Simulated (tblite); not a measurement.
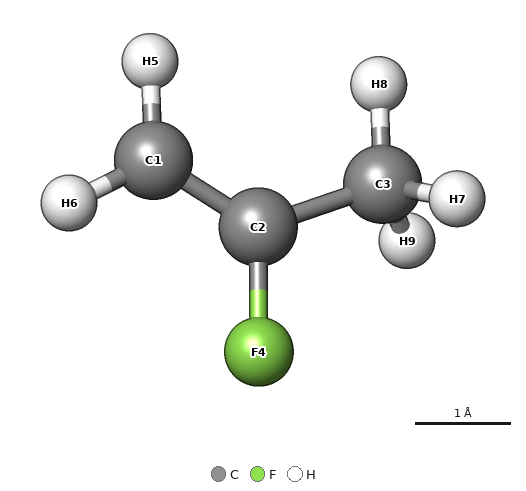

*The structure as given in the input (ball-and-stick view, seen at a tilt; atoms are numbered from 1 in the order of the input).*

Bond lengths as drawn: C–C 1.32 to 1.49 Å, C–F 1.36 Å and C–H 1.07 to 1.09 Å.

Frequency calculation, with input and output: C3H5F

System: C3H5F (2-fluoropropene).
Method: GFN2-xTB harmonic vibrations, gas phase (tblite 0.8.0).

## Log
```
mode    cm-1     km/mol
  1     122.5      0.66
  2     370.7      1.39
  3     437.4      6.70
  4     453.4      0.79
  5     723.9      5.07
  6     867.9     44.33
  7     869.8     46.12
  8     935.9     15.46
  9    1010.9     13.07
 10    1037.6      6.25
 11    1228.6    126.71
 12    1373.1      2.45
 13    1397.5     22.30
 14    1453.4      5.57
 15    1466.6     15.60
 16    1741.5    108.02
 17    3010.1     12.27
 18    3024.5     12.13
 19    3074.1     15.71
 20    3135.3      1.70
 21    3173.9     18.32
ZPE 184.875  H(298)-E 199.911  G(298)-E 113.939 kJ/mol  S 288.35 J/(mol K)
```

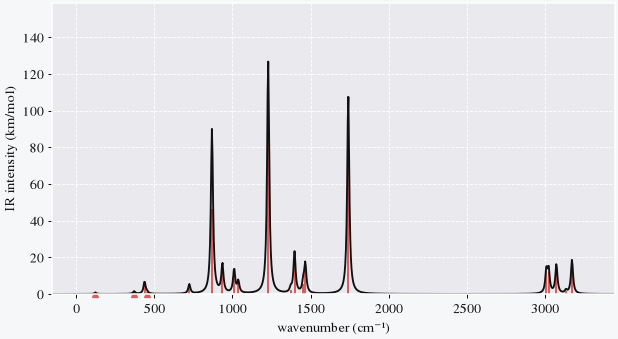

*Harmonic infrared spectrum, unscaled: sticks (degenerate modes added up, dark ones marked on the axis) with a Lorentzian envelope of 16 cm⁻¹ full width, scaled to the tallest stick.*

21 modes from 122 to 3174 cm⁻¹, none imaginary. The strongest line is at 1229 cm⁻¹ (127 km/mol).

This output came from the following input.

## Input
```
{"job": {"kind": "ir", "xc": "GFN2-xTB", "basis": "xTB"}, "charge": 0, "multiplicity": 1}
C      1.265256    -0.131376     0.600484
C      0.280335     0.378786    -0.112225
C     -1.078394    -0.179738    -0.350102
F      0.466365     1.566948    -0.740273
H      1.148271    -1.067807     1.111052
H      2.208873     0.375221     0.691097
H     -1.833938     0.516921     0.011706
H     -1.192380    -1.131596     0.157357
H     -1.237266    -0.315371    -1.419456
```

The first line tells a small driver script what to run in tblite; the rest is the geometry in Å.

Command:
```bash
OMP_NUM_THREADS=1 python <driver script> task.json out
```

## Summary

| quantity | value |
| --- | --- |
| outcome | converged |
| total energy | −372.1000 eV |
| zero-point energy | 44.1860 kcal/mol |
| hardware | 1 CPU thread, shared host |
| peak memory | 0.19 GiB |

Time and hardware: a run of the GFN2-xTB harmonic vibrations calculation behind this (9 atoms in its input) took 0.14 s on one thread of Arm Neoverse V1. The machine was shared with other jobs.
